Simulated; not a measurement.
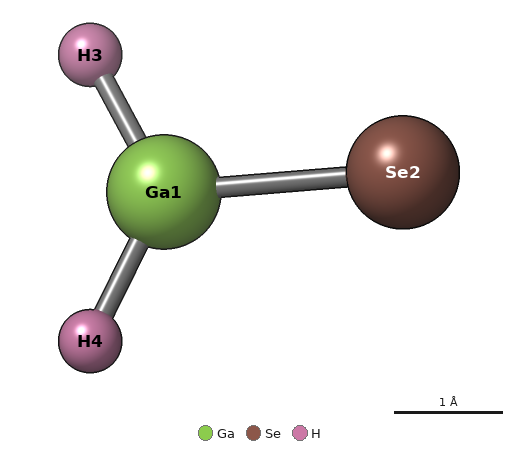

Atoms carry their numbers in the input. State: neutral, doublet. Computed geometry: PBE0-D4/def2-TZVP optimisation. No frequency run is at hand to confirm it as a minimum.

List the bonds and their lengths.

```csv
bond,length (Å)
Ga1–Se2,2.301
Ga1–H3,1.561
Ga1–H4,1.561
```

Run time: the PBE0-D4/def2-TZVP relaxation behind this (4 atoms in its input) took 30 s on 2 threads of Arm Neoverse V1. The host was shared, so the time is rough. The program was a development build.
